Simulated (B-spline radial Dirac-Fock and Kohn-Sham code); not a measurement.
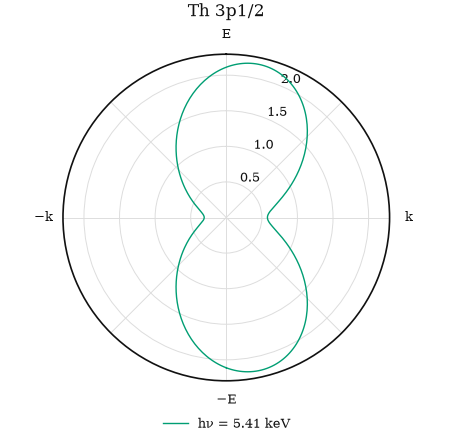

Angular distribution of photoelectrons from M2 (3p1/2) in the plane of the polarisation E (up) and the photon direction k (right), relative to an isotropic one. The figure is for the thorium atom. The calculation used a Dirac–Hartree–Slater potential; 1 + βP₂(cos θ) + (δ + γ cos²θ) sin θ cos φ with E1 and E1–E2 terms (a radial B-spline solver). Open shells are averaged over j.

### What are β, γ and δ at 5.41 keV?

β = 1.112, γ = 0.666, δ = 0.134.

### Is the pattern at 5.41 keV symmetric between forward and backward?

No: 45° forward of E it is 1.7 times the value 45° backward, from the non-dipole terms.
